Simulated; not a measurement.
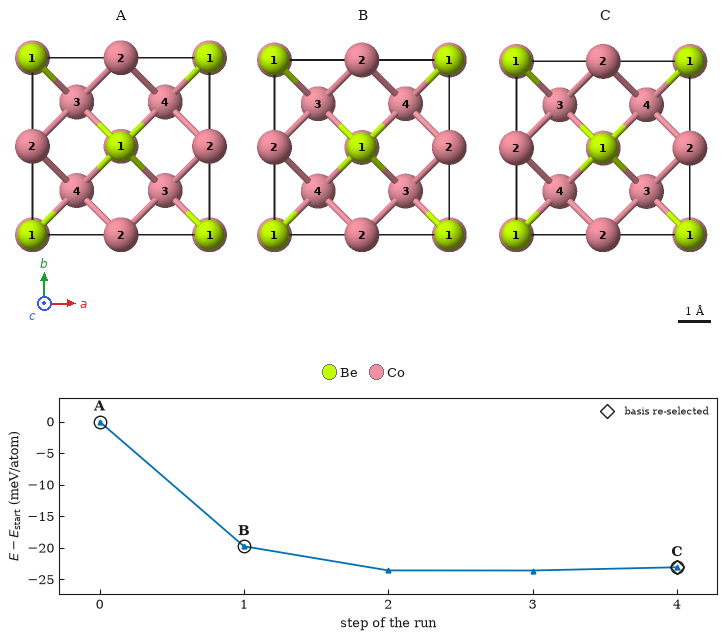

Frames of a relaxation of a crystal of BeCo$_{3}$ (built on the BiF3 (D0_3)_225 type) (coarse preliminary run), marked on the history of the run. A ball-and-stick model of the conventional cell (4 times the calculation's cell), seen along the c axis. Lengths and directions refer to the drawn axes.

Case: BiF3 (D0_3) type (Fm-3m, No. 225).

The calculation used DFT PBE, scalar-relativistic, plane waves, PAW. Settings: plane-wave cutoff 420 eV; k-point mesh 6 × 6 × 6; occupations gaussian; smearing width 0.1 eV; collinear spin; cell and atoms relaxed; force threshold 0.04 eV/Å; at most 70 steps.

Describe the path.

Answer. No atom moves by more than 0.005 Å relative to the cell. Cell: a = b = c 5.563 → 5.449 Å (−2.1 %). Volume −6.0 %. Some distances before and after: Co2–Co3 2.409 → 2.359 Å, Be1–Co3 2.409 → 2.359 Å. The space group stays Fm-3m (No. 225). After 3 accepted moves (4 points after the start) the energy has fallen by 23.1 meV per atom. All forces vanish by symmetry, so only the cell relaxes. The pressure goes from −10.73 to −0.04 GPa. At 1 point the geometry stayed and the basis and grid were re-selected for the new cell (energy shift of 0.5 meV per atom at most each time). From step 0 to 1: volume −3.7 %, energy −19.8 meV per atom. From step 1 to 4: volume −2.4 %, energy −3.3 meV per atom.

The PBE cell relaxation behind this (4 atoms in its input) took 9 s of wall time on one thread of Intel Xeon 6975P-C (Granite Rapids), with a peak memory of 0.36 GiB. Command: `dft run input.yaml --threads 1 --pin off --max-ram 2560MiB --backend cpu --events-out ev --progress --plain --runs-dir out`. The host was shared with other jobs. The program was a development build.
